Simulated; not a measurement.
Geometry relaxation of FeBr3 (part 1 of 2)

- system: FeBr3 (R-3c, 8 atoms in the cell)
- method: DFT PBE, scalar-relativistic, plane waves, PAW, spin-polarised

The structure was made by swapping elements on the sites of another compound; it need not be a known phase. It belongs to a series of runs on one base structure; here: AlF3 type (R-3c, No. 167). Figures and captions count atoms from 1; the log counts them from 0 in places.

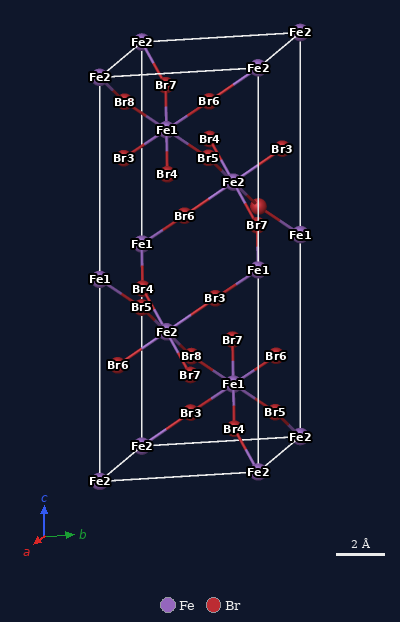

**Figure 1.** The input geometry (ball-and-stick view of the cell 3 times as large as that of the calculation, set on its symmetry axes, seen slightly off an axis; atoms are numbered from 1 in the order of the input).

Input
```yaml
crystal:
  lattice:
    - [3.4556491062, 1.9951199416, 5.8154560053]
    - [-3.4556491062, 1.9951199416, 5.8154560053]
    - [0.0, -3.9902398833, 5.8154560053]
  atoms:
    - { symbol: Fe, position: [0.5, 0.5, 0.5], spin: 3.82 }
    - { symbol: Fe, position: [0.0, 0.0, 0.0], spin: 3.82 }
    - { symbol: Br, position: [0.1775, 0.3225, 0.75], spin: 0.21 }
    - { symbol: Br, position: [0.75, 0.1775, 0.3225], spin: 0.21 }
    - { symbol: Br, position: [0.3225, 0.75, 0.1775], spin: 0.21 }
    - { symbol: Br, position: [0.8225, 0.6775, 0.25], spin: 0.21 }
    - { symbol: Br, position: [0.25, 0.8225, 0.6775], spin: 0.21 }
    - { symbol: Br, position: [0.6775, 0.25, 0.8225], spin: 0.21 }
basis:
  ecutwfc: 420
kpoints:
  mp_grid: { grid: [6, 6, 6] }
hamiltonian:
  xc: pbe
scf:
  occupations: { method: gaussian, width: 0.1 }
output:
  forces: true
  stress: true
  eigenvalues: true
  populations: true
magnetization:
  spin_polarized: true
relax:
  adjacent_minimum: "off"
  f_tol: 0.01
  max_steps: 80
  cell: { stress_tol: 0.05 }
```

Command:
```bash
dft run input.yaml --threads 1 --pin off --max-ram 2560MiB --backend cpu --events-out ev --progress --plain --runs-dir out
```

Output
```
Engine: dft, x86_64-unknown-linux-gnu
Pseudopotentials: kind: paw
Pseudopotential: Fe, paw, valence charge 16, recommended cutoff 420 eV (normal), Fe.paw
Pseudopotential: Br, paw, valence charge 7, recommended cutoff 420 eV (normal), Br.paw
Functional definition: PBE
  parameter kappa = 0.804
  parameter beta = 0.06672455060314922
  exchange = pbe_x(kappa = kappa, mu = beta*pi^2/3)
  correlation = pbe_c(beta = beta)
Crystal: 8 atoms, lattice volume = 240.566 Å³
Basis set: ecut = 420 eV, 4735 PW (Γ), exchange–correlation on 96×96×96 points (8 copies of the dense FFT grid, shifted against one another)
Bands: 50, of which v1, the nominal top of the filled ones, is band 37 counted from 1 (36 counted from 0)
Symmetry: 12 space group operations
Space group: R-3c (ITA 167), of the structure as read, at distance tolerance 6.2e-5 Å
Magnetic group: BNS 167.103 (UNI 1333), of the structure as read, at distance tolerance 6.2e-5 Å
k-points: 32 of 216
Non-local potential: Fe, projectors of the file, l = 0: 3, l = 1: 2, l = 2: 3, l = 3: 1
Non-local potential: Br, projectors of the file, l = 0: 2, l = 1: 2, l = 2: 2
PAW form: soft (Blöchl's): semilocal exchange-correlation on the pseudo side does not see the compensation charge
PAW one-centre angular grid: Fe, 590 points (default); XC on 64 Gauss nodes
PAW one-centre angular grid: Br, 110 points (default); XC on 64 Gauss nodes
Initial density: superposition of atomic densities (chi_scale 0.1, normalization cell, long waves kept (reshape's long-wave potential 0.01 eV rms))
Starting moments: Σ|m| = 8.9 μB on 8 of 8 sites
Initial wavefunctions: pseudopotential atomic-orbital guess
Functional: x = pbe(κ = 0.804, μ = 0.2195149727645171), c = pbe(β = 0.06672455060314922)
SCF iter   1: F=—  HF=-25660.555155 eV  |F-HF|=—  |Δ(HF+E_count)|=         —  Δρ=2.39e-2 (↑2.14e-2 ↓2.39e-2)  dr2=5.61e0  dr2_m=8.26e-2  M=8.496 μB ∫|m|=8.502 μB  β_m=0.30  ethr=3.10e-3  ⟨swp⟩=11.2  Hψ=16204  notcnv=0  defer=18
Mixer restart at iter 1: flushing history
preconditioner: auto → Kerker (q_TF=auto, 2.242 Å⁻¹)  [metal: Δε(μ)=0.014 eV  Ē_g=9.458 eV  σ=0.100 eV  W_gap=0.08  n_scr=58 (ndim 8)  ℏωp=18.2 eV  f_vac=0.130  D(μ)=11.21/eV (n_scr^D=112)]
spin=Collinear: Kerker preconditioning applied to the charge; magnetization (m = ρ↑ − ρ↓) channel mixes plain (no charge-response kernel on spin).
SCF iter   2: F=—  HF=-25661.324581 eV  |F-HF|=—  |Δ(HF+E_count)|=   7.69e-1  Δρ=1.03e-2 (↑7.52e-3 ↓1.03e-2)  dr2=9.03e-1  dr2_m=3.00e-2  M=8.603 μB ∫|m|=8.609 μB  β_m=0.35  ethr=3.10e-3  ⟨swp⟩=3.4  Hψ=6398  notcnv=0  defer=322
SCF iter   3: F=—  HF=-25661.841416 eV  |F-HF|=—  |Δ(HF+E_count)|=   5.17e-1  Δρ=6.25e-3 (↑4.74e-3 ↓6.25e-3)  dr2=2.66e-1  dr2_m=9.69e-3  M=8.578 μB ∫|m|=8.586 μB  β_m=0.59  ethr=1.22e-3  ⟨swp⟩=2.1  Hψ=3942  notcnv=0  defer=326
SCF iter   4: F=—  HF=-25662.135349 eV  |F-HF|=—  |Δ(HF+E_count)|=         —  Δρ=4.84e-3 (↑1.49e-3 ↓4.84e-3)  dr2=8.51e-2  dr2_m=8.49e-3  M=8.606 μB ∫|m|=8.621 μB  β_m=0.59  ethr=3.60e-4  ⟨swp⟩=2.3  Hψ=5274  notcnv=0  defer=326
Mixer restart at iter 4: flushing history
SCF iter   5: F=—  HF=-25662.164468 eV  |F-HF|=—  |Δ(HF+E_count)|=   2.91e-2  Δρ=2.04e-3 (↑2.04e-3 ↓1.43e-3)  dr2=1.19e-2  dr2_m=5.15e-3  M=8.633 μB ∫|m|=8.647 μB  β_m=0.68  ethr=1.15e-4  ⟨swp⟩=2.5  Hψ=5831  notcnv=0  defer=328
SCF iter   6: F=—  HF=-25662.161940 eV  |F-HF|=—  |Δ(HF+E_count)|=   2.53e-3  Δρ=2.25e-3 (↑5.05e-4 ↓2.25e-3)  dr2=1.66e-2  dr2_m=2.84e-3  M=8.663 μB ∫|m|=8.678 μB  β_m=0.84  ethr=1.61e-5  ⟨swp⟩=2.0  Hψ=5835  notcnv=0  defer=325
SCF iter   7: F=—  HF=-25662.162283 eV  |F-HF|=—  |Δ(HF+E_count)|=   3.43e-4  Δρ=1.61e-3 (↑4.37e-4 ↓1.61e-3)  dr2=8.53e-3  dr2_m=9.49e-4  M=8.668 μB ∫|m|=8.683 μB  β_m=0.82  ethr=1.61e-5  ⟨swp⟩=2.0  Hψ=5836  notcnv=0  defer=329
SCF iter   8: F=—  HF=-25662.163938 eV  |F-HF|=—  |Δ(HF+E_count)|=   1.66e-3  Δρ=7.93e-4 (↑2.15e-4 ↓7.93e-4)  dr2=2.71e-3  dr2_m=2.25e-4  M=8.659 μB ∫|m|=8.674 μB  β_m=0.91  ethr=1.15e-5  ⟨swp⟩=2.0  Hψ=4298  notcnv=0  defer=326
SCF iter   9: F=—  HF=-25662.164558 eV  |F-HF|=—  |Δ(HF+E_count)|=   6.20e-4  Δρ=7.02e-5 (↑6.86e-5 ↓7.02e-5)  dr2=8.64e-5  dr2_m=3.14e-7  M=8.656 μB ∫|m|=8.671 μB  β_m=0.96  ethr=3.67e-6  ⟨swp⟩=2.2  Hψ=4657  notcnv=0  defer=326
SCF iter  10: F=—  HF=-25662.164621 eV  |F-HF|=—  |Δ(HF+E_count)|=   6.34e-5  Δρ=4.87e-5 (↑1.47e-5 ↓4.87e-5)  dr2=1.02e-5  dr2_m=1.29e-6  M=8.658 μB ∫|m|=8.673 μB  β_m=0.98  ethr=1.17e-7  ⟨swp⟩=2.3  Hψ=4976  notcnv=0  defer=325
SCF iter  11: F=—  HF=-25662.164633 eV  |F-HF|=—  |Δ(HF+E_count)|=   1.21e-5  Δρ=5.11e-6 (↑5.11e-6 ↓5.05e-6)  dr2=3.66e-7  dr2_m=1.04e-8  M=8.658 μB ∫|m|=8.673 μB  β_m=0.99  ethr=1.39e-8  ⟨swp⟩=2.0  Hψ=4517  notcnv=0  defer=325
SCF iter  12: F=—  HF=-25662.164635 eV  |F-HF|=—  |Δ(HF+E_count)|=   1.23e-6  Δρ=4.41e-6 (↑1.37e-6 ↓4.41e-6)  dr2=6.19e-8  dr2_m=1.37e-8  M=8.658 μB ∫|m|=8.673 μB  β_m=0.99  ethr=4.94e-10  ⟨swp⟩=2.0  Hψ=4779  notcnv=0  defer=325
SCF iter  13: F=-25662.164635 eV  HF=-25662.164635 eV  |F-HF|=6.54e-8  |Δ(HF+E_count)|=   6.60e-8  Δρ=5.24e-6 (↑8.12e-7 ↓5.24e-6)  dr2=7.67e-8  dr2_m=1.85e-8  M=8.658 μB ∫|m|=8.673 μB  ethr=8.37e-11  ⟨swp⟩=12.2  Hψ=15156  notcnv=0
SCF 1 converged in 13 iterations: F = -25662.164635 eV  dr2 = 7.67e-8
  greatest PAW one-centre occupation: 1.003 electrons in one spin orbital (limit 2), on the Fe atom at site 1 (counted from 0), in its partial waves of l = 1
relax step   1: F+E_penalty+E_count = -25662.16463458 eV  Δ(F+E_penalty+E_count) = +0.000e0 eV  max|allowed force component| = 2.569e-1 eV/Å  Δτ_max = 0.0000 Å  P = +0.775 GPa  Ω = 240.566 Å³  (13 SCF iters, dr2 threshold 1.00e-7 eV, accepted)
Crystal: 8 atoms, lattice volume = 237.165 Å³
Basis set: ecut = 420 eV, 4639 PW (Γ), exchange–correlation on 96×96×96 points (8 copies of the dense FFT grid, shifted against one another)
Initial density: handed on by an earlier stage of this run
Starting moments: Σ|m| = 8.9 μB on 8 of 8 sites; this step starts from the density that it was given
Initial wavefunctions: those handed on with the density
iter 1 solved again at ethr=5.58e-5 eV; its pass at ethr=3.10e-3 eV (dr2=4.13e-2 eV) is discarded
SCF iter   1: F=—  HF=-25662.394917 eV  |F-HF|=—  |Δ(HF+E_count)|=         —  Δρ=3.80e-3 (↑3.80e-3 ↓2.82e-3)  dr2=4.30e-2  dr2_m=6.68e-3  M=8.814 μB ∫|m|=8.831 μB  β_m=0.30  ethr=5.58e-5  ⟨swp⟩=1.6  Hψ=17985  notcnv=0
preconditioner: auto → Kerker (q_TF=auto, 2.247 Å⁻¹)  [metal: Δε(μ)=0.005 eV  Ē_g=9.553 eV  σ=0.100 eV  W_gap=0.03  n_scr=58 (ndim 8)  ℏωp=18.4 eV  f_vac=0.120  D(μ)=6.84/eV (n_scr^D=58)]
spin=Collinear: Kerker preconditioning applied to the charge; magnetization (m = ρ↑ − ρ↓) channel mixes plain (no charge-response kernel on spin).
SCF iter   2: F=—  HF=-25662.393633 eV  |F-HF|=—  |Δ(HF+E_count)|=   1.28e-3  Δρ=2.60e-3 (↑2.60e-3 ↓2.17e-3)  dr2=2.08e-2  dr2_m=3.46e-3  M=8.816 μB ∫|m|=8.832 μB  β_m=0.63  ethr=5.58e-5  ⟨swp⟩=1.0  Hψ=3202  notcnv=0
SCF iter   3: F=—  HF=-25662.397891 eV  |F-HF|=—  |Δ(HF+E_count)|=   4.26e-3  Δρ=9.04e-4 (↑9.04e-4 ↓6.72e-4)  dr2=8.51e-4  dr2_m=9.91e-4  M=8.839 μB ∫|m|=8.854 μB  β_m=0.63  ethr=2.81e-5  ⟨swp⟩=2.1  Hψ=4876  notcnv=0
SCF iter   4: F=—  HF=-25662.398916 eV  |F-HF|=—  |Δ(HF+E_count)|=   1.03e-3  Δρ=7.05e-4 (↑2.52e-4 ↓7.05e-4)  dr2=1.20e-3  dr2_m=4.30e-4  M=8.850 μB ∫|m|=8.865 μB  β_m=0.82  ethr=1.15e-6  ⟨swp⟩=2.0  Hψ=5139  notcnv=0
SCF iter   5: F=—  HF=-25662.400357 eV  |F-HF|=—  |Δ(HF+E_count)|=   1.44e-3  Δρ=4.60e-4 (↑2.99e-4 ↓4.60e-4)  dr2=5.54e-4  dr2_m=2.74e-4  M=8.867 μB ∫|m|=8.881 μB  β_m=0.91  ethr=1.15e-6  ⟨swp⟩=2.1  Hψ=4720  notcnv=0
SCF iter   6: F=—  HF=-25662.400642 eV  |F-HF|=—  |Δ(HF+E_count)|=   2.85e-4  Δρ=1.14e-4 (↑1.14e-4 ↓8.42e-5)  dr2=5.29e-5  dr2_m=1.52e-5  M=8.882 μB ∫|m|=8.896 μB  β_m=0.95  ethr=7.49e-7  ⟨swp⟩=2.0  Hψ=4734  notcnv=0
SCF iter   7: F=—  HF=-25662.400627 eV  |F-HF|=—  |Δ(HF+E_count)|=   1.51e-5  Δρ=1.96e-5 (↑1.53e-5 ↓1.96e-5)  dr2=8.41e-6  dr2_m=5.21e-8  M=8.884 μB ∫|m|=8.898 μB  β_m=0.98  ethr=7.15e-8  ⟨swp⟩=2.4  Hψ=5223  notcnv=0
SCF iter   8: F=—  HF=-25662.400627 eV  |F-HF|=—  |Δ(HF+E_count)|=   1.09e-8  Δρ=1.04e-5 (↑5.83e-6 ↓1.04e-5)  dr2=1.09e-6  dr2_m=5.92e-8  M=8.884 μB ∫|m|=8.898 μB  β_m=0.99  ethr=1.14e-8  ⟨swp⟩=2.2  Hψ=4762  notcnv=0
SCF iter   9: F=—  HF=-25662.400628 eV  |F-HF|=—  |Δ(HF+E_count)|=   8.96e-7  Δρ=4.31e-6 (↑3.66e-6 ↓4.31e-6)  dr2=1.46e-7  dr2_m=1.71e-8  M=8.883 μB ∫|m|=8.897 μB  β_m=0.99  ethr=1.48e-9  ⟨swp⟩=2.0  Hψ=4697  notcnv=0
SCF iter  10: F=-25662.400628 eV  HF=-25662.400628 eV  |F-HF|=2.66e-7  |Δ(HF+E_count)|=   2.54e-7  Δρ=1.06e-5 (↑1.19e-6 ↓1.06e-5)  dr2=3.43e-7  dr2_m=6.52e-8  M=8.883 μB ∫|m|=8.898 μB  ethr=1.97e-10  ⟨swp⟩=4.6  Hψ=10780  notcnv=0
SCF 2 converged in 10 iterations: F = -25662.400628 eV  dr2 = 3.43e-7
[... from here on the iterations of each SCF are left out, up to the last one ...]
relax step   2: F+E_penalty+E_count = -25662.40062774 eV  Δ(F+E_penalty+E_count) = -2.360e-1 eV  max|allowed force component| = 1.572e-1 eV/Å  Δτ_max = 0.1841 Å  P = -0.318 GPa  Ω = 237.165 Å³  energy of the carried Pulay correction = +3.917e-4 eV  (10 SCF iters, dr2 threshold 8.00e-7 eV, accepted)
Crystal: 8 atoms, lattice volume = 226.129 Å³
Basis set: ecut = 420 eV, 4429 PW (Γ), exchange–correlation on 96×96×96 points (8 copies of the dense FFT grid, shifted against one another)
preconditioner: auto → Kerker (q_TF=auto, 2.265 Å⁻¹)  [metal: Δε(μ)=0.007 eV  Ē_g=9.543 eV  σ=0.100 eV  W_gap=0.04  n_scr=52 (ndim 8)  ℏωp=18.8 eV  f_vac=0.072  D(μ)=7.55/eV (n_scr^D=58)]
spin=Collinear: Kerker preconditioning applied to the charge; magnetization (m = ρ↑ − ρ↓) channel mixes plain (no charge-response kernel on spin).
SCF 3 converged in 9 iterations: F = -25662.562576 eV  dr2 = 3.26e-7
relax step   3: F+E_penalty+E_count = -25662.56257585 eV  Δ(F+E_penalty+E_count) = -1.619e-1 eV  max|allowed force component| = 5.158e-2 eV/Å  Δτ_max = 0.1951 Å  P = -0.487 GPa  Ω = 226.129 Å³  energy of the carried Pulay correction = +1.702e-3 eV  (9 SCF iters, dr2 threshold 8.00e-7 eV, accepted)
Crystal: 8 atoms, lattice volume = 219.334 Å³
Basis set: ecut = 420 eV, 4249 PW (Γ), exchange–correlation on 96×96×96 points (8 copies of the dense FFT grid, shifted against one another)
preconditioner: auto → Kerker (q_TF=auto, 1.848 Å⁻¹)  [metal: Δε(μ)=0.011 eV  Ē_g=9.578 eV  σ=0.100 eV  W_gap=0.06  n_scr=20 (ndim 8)  ℏωp=19.1 eV  f_vac=0.044  D(μ)=6.99/eV (n_scr^D=58)]
spin=Collinear: Kerker preconditioning applied to the charge; magnetization (m = ρ↑ − ρ↓) channel mixes plain (no charge-response kernel on spin).
SCF 4 converged in 9 iterations: F = -25662.615483 eV  dr2 = 9.28e-8
relax step   4: F+E_penalty+E_count = -25662.61548328 eV  Δ(F+E_penalty+E_count) = -5.291e-2 eV  max|allowed force component| = 2.894e-2 eV/Å  Δτ_max = 0.0908 Å  P = -0.292 GPa  Ω = 219.334 Å³  energy of the carried Pulay correction = +2.541e-3 eV  (9 SCF iters, dr2 threshold 8.00e-7 eV, accepted)
Crystal: 8 atoms, lattice volume = 215.242 Å³
Basis set: ecut = 420 eV, 4189 PW (Γ), exchange–correlation on 96×96×96 points (8 copies of the dense FFT grid, shifted against one another)
preconditioner: auto → Kerker (q_TF=auto, 1.853 Å⁻¹)  [metal: Δε(μ)=0.008 eV  Ē_g=9.609 eV  σ=0.100 eV  W_gap=0.04  n_scr=20 (ndim 8)  ℏωp=19.3 eV  f_vac=0.035  D(μ)=6.59/eV (n_scr^D=58)]
spin=Collinear: Kerker preconditioning applied to the charge; magnetization (m = ρ↑ − ρ↓) channel mixes plain (no charge-response kernel on spin).
SCF 5 converged in 8 iterations: F = -25662.624364 eV  dr2 = 8.18e-9
relax step   5: F+E_penalty+E_count = -25662.62436449 eV  Δ(F+E_penalty+E_count) = -8.881e-3 eV  max|allowed force component| = 2.296e-3 eV/Å  Δτ_max = 0.0470 Å  P = -0.081 GPa  Ω = 215.242 Å³  energy of the carried Pulay correction = +3.057e-3 eV  (8 SCF iters, dr2 threshold 3.01e-7 eV, accepted)
Crystal: 8 atoms, lattice volume = 214.591 Å³
Basis set: ecut = 420 eV, 4165 PW (Γ), exchange–correlation on 96×96×96 points (8 copies of the dense FFT grid, shifted against one another)
preconditioner: auto → Kerker (q_TF=auto, 1.854 Å⁻¹)  [metal: Δε(μ)=0.005 eV  Ē_g=9.621 eV  σ=0.100 eV  W_gap=0.03  n_scr=20 (ndim 8)  ℏωp=19.3 eV  f_vac=0.035  D(μ)=6.58/eV (n_scr^D=58)]
spin=Collinear: Kerker preconditioning applied to the charge; magnetization (m = ρ↑ − ρ↓) channel mixes plain (no charge-response kernel on spin).
SCF 6 converged in 8 iterations: F = -25662.624605 eV  dr2 = 9.11e-10
relax step   6: F+E_penalty+E_count = -25662.62460512 eV  Δ(F+E_penalty+E_count) = -2.406e-4 eV  max|allowed force component| = 4.423e-4 eV/Å  Δτ_max = 0.0026 Å  P = -0.005 GPa  Ω = 214.591 Å³  energy of the carried Pulay correction = +3.141e-3 eV  (8 SCF iters, dr2 threshold 1.67e-8 eV, accepted)
Initial wavefunctions: pseudopotential atomic-orbital guess (no wavefunctions were taken with the density)
iter 1 solved again at ethr=4.54e-6 eV; its pass at ethr=3.10e-3 eV (dr2=3.36e-3 eV) is discarded
SCF iter   1: F=—  HF=-25662.620420 eV  |F-HF|=—  |Δ(HF+E_count)|=         —  Δρ=1.65e-4 (↑6.55e-5 ↓1.65e-4)  dr2=7.51e-5  dr2_m=1.03e-5  M=9.438 μB ∫|m|=9.451 μB  β_m=0.65  ethr=4.54e-6  ⟨swp⟩=3.0  Hψ=23942  notcnv=0
preconditioner: auto → Kerker (q_TF=auto, 1.854 Å⁻¹)  [metal: Δε(μ)=0.004 eV  Ē_g=9.622 eV  σ=0.100 eV  W_gap=0.02  n_scr=20 (ndim 8)  ℏωp=19.3 eV  f_vac=0.035  D(μ)=6.60/eV (n_scr^D=58)]
spin=Collinear: Kerker preconditioning applied to the charge; magnetization (m = ρ↑ − ρ↓) channel mixes plain (no charge-response kernel on spin).
SCF iter   2: F=—  HF=-25662.620429 eV  |F-HF|=—  |Δ(HF+E_count)|=   8.83e-6  Δρ=5.66e-5 (↑2.43e-5 ↓5.66e-5)  dr2=9.44e-6  dr2_m=1.53e-6  M=9.438 μB ∫|m|=9.451 μB  β_m=0.64  ethr=1.01e-7  ⟨swp⟩=2.4  Hψ=5064  notcnv=0
SCF iter   3: F=—  HF=-25662.620426 eV  |F-HF|=—  |Δ(HF+E_count)|=   2.44e-6  Δρ=3.59e-5 (↑1.20e-5 ↓3.59e-5)  dr2=1.68e-6  dr2_m=1.01e-6  M=9.437 μB ∫|m|=9.450 μB  β_m=0.73  ethr=1.28e-8  ⟨swp⟩=2.3  Hψ=5269  notcnv=0
SCF iter   4: F=—  HF=-25662.620432 eV  |F-HF|=—  |Δ(HF+E_count)|=   6.05e-6  Δρ=3.71e-5 (↑2.10e-5 ↓3.71e-5)  dr2=1.50e-6  dr2_m=1.58e-6  M=9.436 μB ∫|m|=9.449 μB  β_m=0.87  ethr=2.27e-9  ⟨swp⟩=2.3  Hψ=5169  notcnv=0
SCF iter   5: F=—  HF=-25662.620439 eV  |F-HF|=—  |Δ(HF+E_count)|=   6.98e-6  Δρ=2.29e-5 (↑4.16e-6 ↓2.29e-5)  dr2=1.54e-6  dr2_m=2.22e-7  M=9.433 μB ∫|m|=9.446 μB  β_m=0.82  ethr=2.02e-9  ⟨swp⟩=2.2  Hψ=5095  notcnv=0
SCF iter   6: F=—  HF=-25662.620441 eV  |F-HF|=—  |Δ(HF+E_count)|=   1.78e-6  Δρ=6.74e-6 (↑6.74e-6 ↓3.15e-6)  dr2=9.23e-8  dr2_m=2.38e-8  M=9.431 μB ∫|m|=9.444 μB  β_m=0.75  ethr=2.02e-9  ⟨swp⟩=2.0  Hψ=5644  notcnv=0
SCF iter   7: F=—  HF=-25662.620441 eV  |F-HF|=—  |Δ(HF+E_count)|=   1.25e-7  Δρ=4.42e-6 (↑9.08e-7 ↓4.42e-6)  dr2=6.33e-8  dr2_m=9.19e-9  M=9.432 μB ∫|m|=9.445 μB  β_m=0.88  ethr=1.25e-10  ⟨swp⟩=2.1  Hψ=5657  notcnv=0
SCF iter   8: F=—  HF=-25662.620441 eV  |F-HF|=—  |Δ(HF+E_count)|=   8.83e-8  Δρ=9.06e-7 (↑2.94e-7 ↓9.06e-7)  dr2=2.07e-9  dr2_m=5.88e-10  M=9.431 μB ∫|m|=9.445 μB  β_m=0.94  ethr=8.56e-11  ⟨swp⟩=2.4  Hψ=5418  notcnv=0
SCF iter   9: F=—  HF=-25662.620441 eV  |F-HF|=—  |Δ(HF+E_count)|=   2.97e-9  Δρ=2.36e-7 (↑5.92e-8 ↓2.36e-7)  dr2=2.37e-10  dr2_m=2.27e-11  M=9.431 μB ∫|m|=9.444 μB  β_m=0.97  ethr=2.79e-12  ⟨swp⟩=2.7  Hψ=6399  notcnv=0
SCF iter  10: F=—  HF=-25662.620441 eV  |F-HF|=—  |Δ(HF+E_count)|=  1.82e-10  Δρ=1.41e-7 (↑2.41e-8 ↓1.41e-7)  dr2=5.30e-11  dr2_m=1.06e-11  M=9.431 μB ∫|m|=9.444 μB  β_m=0.98  ethr=1.00e-12  ⟨swp⟩=2.0  Hψ=4072  notcnv=0
SCF iter  11: F=-25662.620441 eV  HF=-25662.620441 eV  |F-HF|=3.64e-11  |Δ(HF+E_count)|=  5.09e-11  Δρ=1.15e-7 (↑2.26e-8 ↓1.15e-7)  dr2=3.06e-11  dr2_m=8.69e-12  M=9.431 μB ∫|m|=9.444 μB  ethr=1.00e-12  ⟨swp⟩=3.8  Hψ=11258  notcnv=0
SCF 7 converged in 11 iterations: F = -25662.620441 eV  dr2 = 3.06e-11
relax step   7: F+E_penalty+E_count = -25662.62044105 eV  Δ(F+E_penalty+E_count) = +4.164e-3 eV  max|allowed force component| = 4.758e-4 eV/Å  Δτ_max = 0.0000 Å  P = +0.004 GPa  Ω = 214.591 Å³  stress off target by 4.77e-3 GPa  SCF on the basis re-selected at this cell (its energy is not comparable with the rows above)  (11 SCF iters)
```

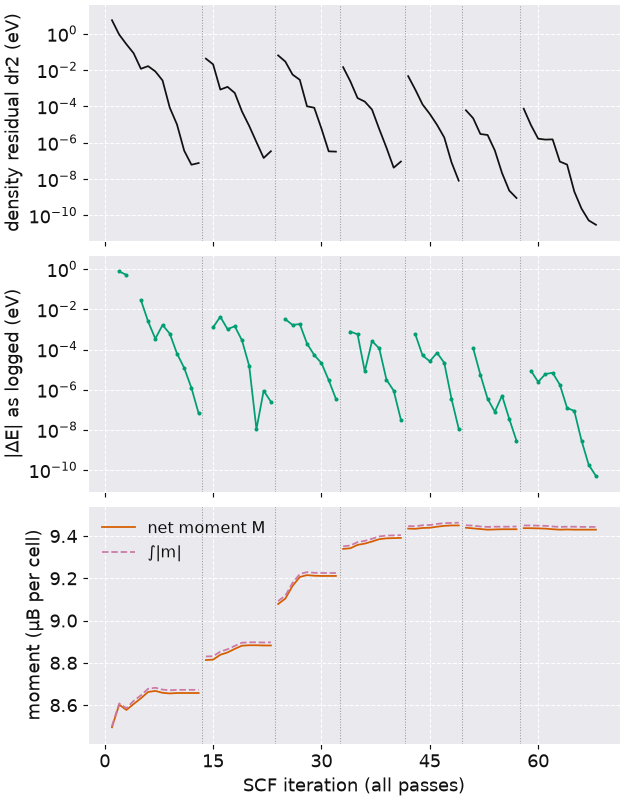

**Figure 2.** Convergence of the self-consistent field: density residual dr2, size of the energy change and magnetic moment against the SCF iteration. The dotted lines part the SCF passes of the relaxation: geometry steps, rejected trials and re-solves on a re-selected basis. The 7 passes take 8 to 13 iterations each, 68 in all. The net moment goes from 8.5 to 9.4 μB per cell.

The PBE cell relaxation behind this (8 atoms in its input) needed 8.4 min of wall time on one thread of Intel Xeon Platinum 8259CL (Skylake/Cascade Lake), with a peak memory of 0.94 GiB. The host was shared with other jobs. The program was a development build.
